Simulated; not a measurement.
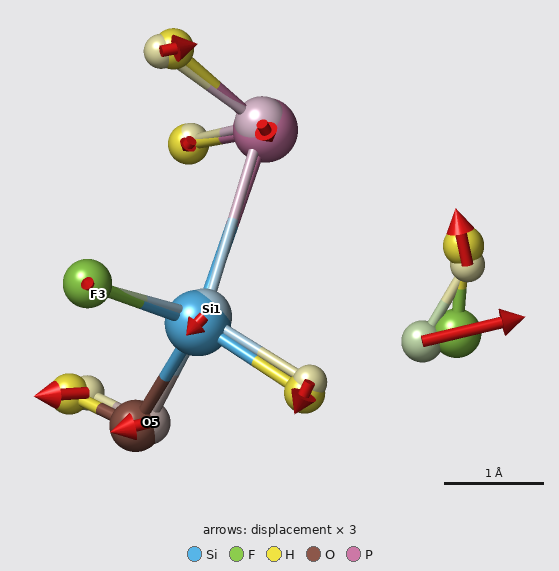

This is a relaxation of SiPH5OF2. The starting structure is drawn faded, the final one solid; red arrows show the displacements, 3 times their true length. The two geometries are superimposed by the best rigid fit.

The picture is a ball-and-stick view, seen at a tilt.

The run was meant to prepare an end point of a later path (reaction) calculation, from a guessed geometry; whether the relaxed structure still is that end point isn't judged here.

These are results of RKS PBE0-D4/def2-SVP, not measurements. Settings: no spin polarisation; force threshold 0.03 eV/Å; at most 50 steps.

Which element moves most?

Fluorine: up to 0.36 Å, against 0.20 Å for hydrogen.

Describe the change and its energy.

The largest move after the best rigid fit is that of an F atom, 0.36 Å. Largest moves by element: F 0.36 Å, H 0.20 Å, O 0.14 Å, P 0.10 Å, Si 0.09 Å. Among the contacts that change: P–Si 2.208 → 2.269 Å, F–H 0.924 → 0.929 Å, F–Si 1.632 → 1.627 Å. Among the angles between lasting bonds that change: F–Si–H 105.3° → 107.4°. Over 7 accepted moves (8 points after the start) the energy falls by 0.055 eV. The largest force component goes from 0.59 to 0.029 eV/Å. The line search rejected the trial step at point 2 of the run, counted from 0.

Limits of the set-up: the start holds two separate molecules, 2.6 Å apart at their closest, whose relative position is a soft coordinate.

Timing: the PBE0-D4/def2-SVP relaxation behind this (10 atoms in its input) took 14 s of wall time on 2 threads of Intel Xeon 6975P-C (Granite Rapids), with a peak memory of 0.24 GiB. The command was `dft run input.yaml --threads 2 --pin off --max-ram 3072MiB --backend cpu --events-out ev --progress --plain --runs-dir out`. The host was shared, and the program was a development build.
